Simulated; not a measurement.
# Calculations on C$_{3}$H$_{9}$FOSi

**1. Relaxation**

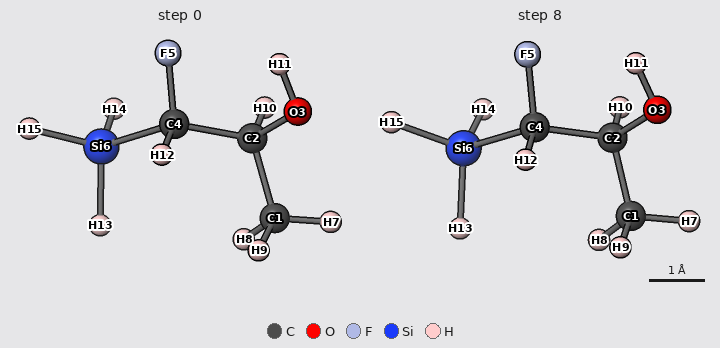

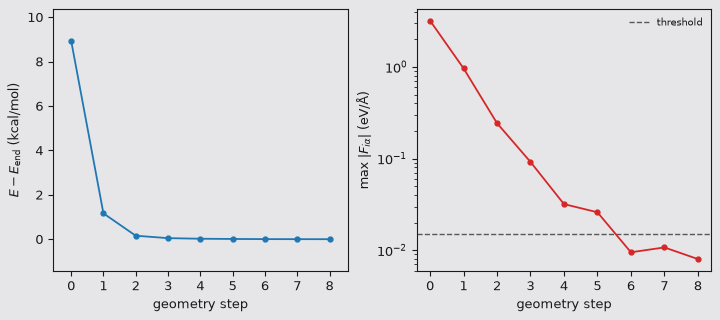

First and last geometry of a relaxation of C$_{3}$H$_{9}$FOSi, with the history of the run. Style: ball-and-stick. Shown at a tilt.

The run was meant to prepare an end point of a later path (torsion) calculation, from a guessed geometry; whether the relaxed structure still is that end point isn't judged here.

These are results of an electronic-structure code, RKS LDA/def2-SVP, not measurements. Settings: no spin polarisation; force threshold 0.015 eV/Å; at most 40 steps.

Did the run converge, and what did it change?

It converged. The energy falls by 8.95 kcal/mol in 8 geometry steps. Largest force component: 3.2 eV/Å at the start, 0.008 eV/Å at the end. The largest move after the best rigid fit is that of H14, 0.17 Å. By element the largest moves are H 0.17 Å, F 0.09 Å, C 0.09 Å, Si 0.06 Å, O 0.03 Å. Among the contacts that change: C4–F5 1.337 → 1.396 Å, C2–H10 1.072 → 1.127 Å, C1–H7 1.057 → 1.109 Å, Si6–H15 1.462 → 1.503 Å. Among the angles between lasting bonds that change: C2–C1–H8 106.5° → 111.9°, H13–Si6–H14 104.6° → 109.7°, O3–C2–H10 106.2° → 110.9°.

| step | E − E(0), kcal/mol | largest force component, eV/Å |
| --- | --- | --- |
| 0 | 0.00 | 3.1974 |
| 1 | -7.79 | 0.9667 |
| 2 | -8.79 | 0.2436 |
| 3 | -8.90 | 0.0920 |
| 4 | -8.93 | 0.0319 |
| 5 | -8.94 | 0.0260 |
| 6 | -8.94 | 0.0095 |
| 7 | -8.95 | 0.0107 |
| 8 | -8.95 | 0.0080 |

**2. Relaxation**

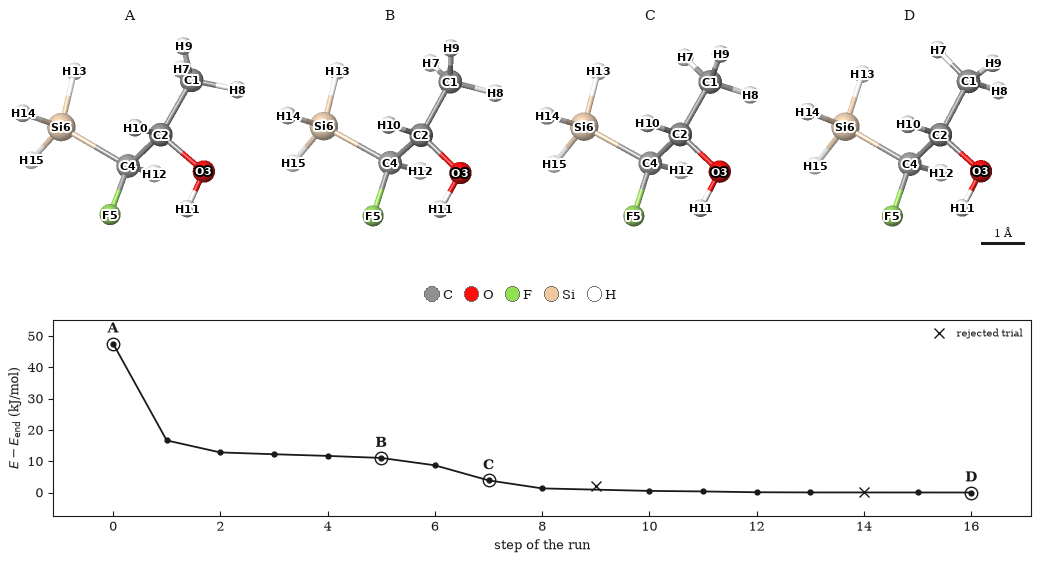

Frames of a relaxation of C₃H₉FOSi, marked on the history of the run. A ball-and-stick model, seen at a tilt.

The run was meant to prepare an end point of a later path (torsion) calculation, from a guessed geometry; whether the relaxed structure still is that end point isn't judged here.

All numbers below come from RKS LDA/def2-SVP.

Input
```yaml
crystal:
  periodic: [false, false, false]
  atoms:
    - { symbol: C, position_ang: [-0.071, -1.7826, 0.1884] }
    - { symbol: C, position_ang: [0.4836, -0.5678, -0.5846] }
    - { symbol: O, position_ang: [-0.60627, 0.31973, -0.68462] }
    - { symbol: C, position_ang: [0.95689, -0.82395, -2.03261] }
    - { symbol: F, position_ang: [1.25034, 0.36175, -2.57511] }
    - { symbol: Si, position_ang: [2.5759, -1.86534, -2.14861] }
    - { symbol: H, position_ang: [0.0783, -2.6705, -0.3648] }
    - { symbol: H, position_ang: [-1.1583, -1.6054, 0.3154] }
    - { symbol: H, position_ang: [0.3614, -1.8399, 1.1979] }
    - { symbol: H, position_ang: [1.23366, -0.05687, -0.01368] }
    - { symbol: H, position_ang: [-0.35353, 1.02309, -1.30793] }
    - { symbol: H, position_ang: [0.19304, -1.33179, -2.61692] }
    - { symbol: H, position_ang: [2.40859, -3.2499, -1.5972] }
    - { symbol: H, position_ang: [3.68723, -1.27933, -1.35869] }
    - { symbol: H, position_ang: [2.9972, -2.0149, -3.54031] }
basis:
  gaussian: { orbitals: def2-SVP }
hamiltonian:
  xc: lda
relax:
  f_tol: 0.015
  max_steps: 40
```

Launched with:
```bash
dft run input.yaml --threads 2 --pin off --max-ram 3072MiB --backend cpu --events-out ev --progress --plain --runs-dir out
```

### What happens along the run?

The energy falls by 47.6 kJ/mol in 14 accepted moves (16 points after the start). Largest force component: 2.3 eV/Å at the start, 0.0084 eV/Å at the end. The line search rejected the trial steps at points 9, 14 of the run, counted from 0. The largest moves after the best rigid fit, 0.98 Å, are those of H7 and H8. Largest moves by element: H 0.98 Å, O 0.15 Å, Si 0.12 Å, C 0.08 Å, F 0.06 Å. Among the contacts that change: C4–F5 1.337 → 1.397 Å, C2–H10 1.072 → 1.127 Å, C1–H7 1.057 → 1.111 Å, Si6–H15 1.462 → 1.503 Å. Among the angles between lasting bonds that change: H13–Si6–H14 104.6° → 109.6°, O3–C2–H10 106.2° → 110.9°, C1–C2–C4 116.7° → 112.3°. Among other motions, groups turn about C1–C2 by about 60°. Cost: 39 s on 2 threads of Intel(R) Xeon(R) Platinum 8259CL CPU @ 2.50GHz (Skylake/Cascade Lake) (shared host), peak memory 0.19 GiB. From step 0 to 5: H8 moves most (0.33 Å), energy −36.5 kJ/mol. From step 5 to 7: H atoms move most (0.28 Å), energy −7.16 kJ/mol. From step 7 to 16: H7 moves most (0.47 Å), energy −3.88 kJ/mol.

```csv
step,"E − E(0), kJ/mol","largest force component, eV/Å",note
0,0.00,2.3144,
1,-30.94,1.0144,
2,-34.78,0.3159,
3,-35.36,0.0899,
4,-35.89,0.1616,
5,-36.54,0.5568,
6,-38.90,0.4122,
7,-43.70,0.1612,
8,-46.27,0.1895,
9,-45.48,0.3682,rejected
10,-47.07,0.0654,
11,-47.24,0.1056,
12,-47.50,0.0629,
13,-47.56,0.0216,
14,-47.56,0.0435,rejected
15,-47.57,0.0064,
16,-47.58,0.0084,
```

**3. Path**

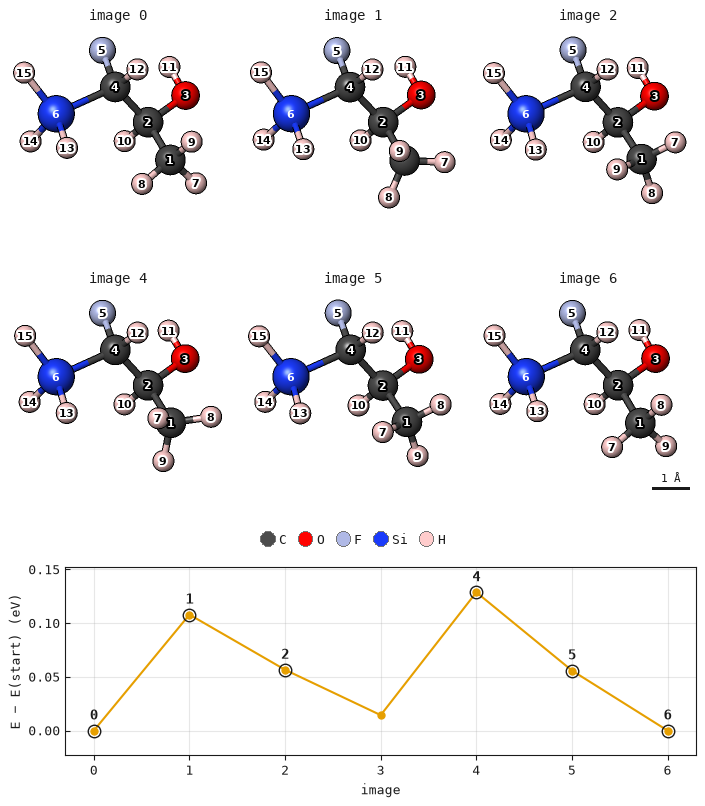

A search for the minimum-energy path of C₃H₉FOSi by the nudged elastic band. Images are numbered from 0 (start) to 6 (end). The picture is a ball-and-stick view, seen at a tilt.

Theory: RKS LDA/def2-SVP. Set-up: 5 movable images; climbing image; force threshold 0.03 eV/Å; iteration limit 60; starting path through a guess of the saddle point.

**Read off the barrier and say what moves.**

The barrier is about 0.129 eV in both directions, with image 4 at the top; the ends have the same energy. The profile has 2 maxima (images 1, 4) with a dip at image 3 (+0.014 eV), so the process runs in steps. The path has more than one stage, and so few images may leave a stage unresolved. No bond forms or breaks between the ends. Bond angles that change up to the highest image, for instance: C2–C1–H8 111.9° → 107.2°, C2–C1–H7 109.6° → 112.5°. The band converged in 18 iterations. The largest component of the band force went from 190 to 0.024 eV/Å. The climbing image converged on the top of the path. Its vibrational analysis gives one imaginary mode (228i cm⁻¹), as a transition state must have.

The run took 2.9 min on 2 threads of Intel(R) Xeon(R) Platinum 8259CL CPU @ 2.50GHz (Skylake/Cascade Lake), with other jobs on the host, peak memory 0.19 GiB.
